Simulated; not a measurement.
This input was run:

```
crystal:
  lattice:
    - [3.261791, 0.0, 0.0]
    - [-1.630896, 2.824796, 0.0]
    - [0.0, 0.0, 4.998765]
  atoms:
    - { symbol: Co, position: [0.0, 0.0, 0.0] }
    - { symbol: Co, position: [0.0, 0.0, 0.5] }
    - { symbol: Au, position: [0.33333, 0.66667, 0.25] }
    - { symbol: Au, position: [0.66666, 0.33333, 0.75] }
  symmetry: { tolerance: 0.0003 }
kpoints:
  mp_grid: { grid: [12, 12, 7], shift: [0, 0, 0] }
  band_path:
    path:
      - [0.0, 0.0, 0.0]
      - [0.5, 0.0, 0.0]
      - [0.33333333, 0.33333333, 0.0]
      - [0.0, 0.0, 0.0]
      - [0.0, 0.0, 0.5]
      - [0.5, 0.0, 0.5]
      - [0.33333333, 0.33333333, 0.5]
      - [0.0, 0.0, 0.5]
    npoints: 7
magnetization:
  spin_polarized: false
scf:
  occupations: { method: fermi_dirac }
  lower_state_search: "off"
  max_iter: 200
hamiltonian:
  pseudopotentials: { kind: paw }
  xc: r2scan
basis:
  ecutwfc: 500
  fft_grid_basis: typed
output:
  forces: true
  stress: true
  eigenvalues: true
  bader: true
  populations: true
  elf: true
  write_potential: true
  volumetric_format: npy
  dos:
    e_range: [-12, 8]
    de: 0.05
    projected: { site_lists: { Au: [Au], Co: [Co] } }
checkpoint:
  read: saved_state
```

What will the band structure and density of states look like? The path is Γ–M–K–Γ–A–L–H–A.

A metal: 4 bands cross the Fermi level along this path. At H the nearest levels lie 0.79 eV below and 1.51 eV above the Fermi level. The density of states at the Fermi level is about 5.8 per eV and cell (mean within 0.25 eV), or 1.4 per atom. By projected weight, the states within 0.3 eV of the Fermi level are Co 3d (80 %) and Au 5d (15 %).

The run has no spin polarisation, so a magnetic state may lie lower. The structure was built from a prototype or by substitution, so it need not be a known phase. The cell is at 103 GPa in this functional. Spin-orbit coupling is left out, which matters for Au.

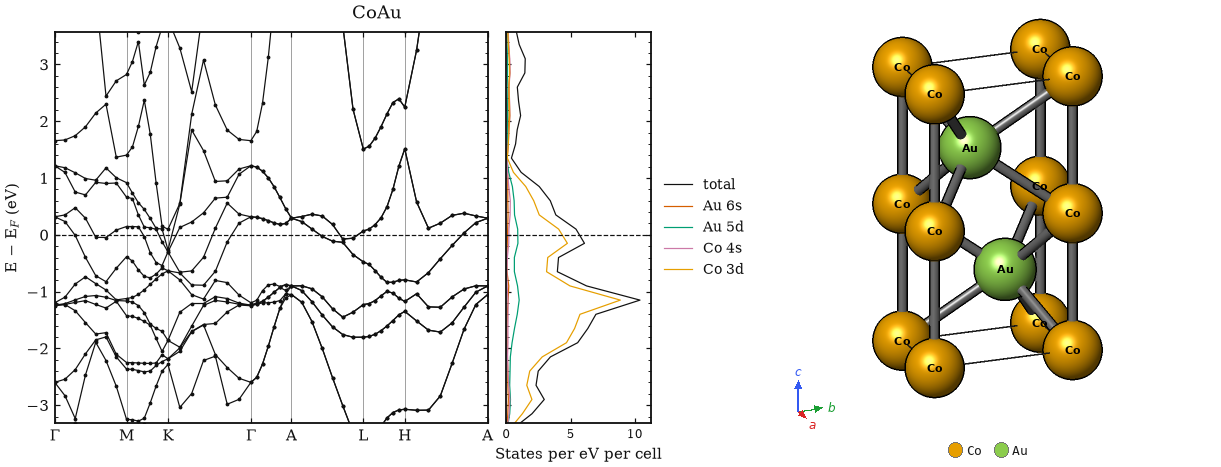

Band structure and density of states, beside the structure. Energies are counted from the Fermi level. The path runs straight from each named point to the next. The partial curves are projected on Löwdin-orthogonalised atomic shells.

Figure made from data computed with an electronic-structure code.

Cost: the run behind this (4 atoms in its input) took 81 s on one thread (processor not recorded). The program was a development build.
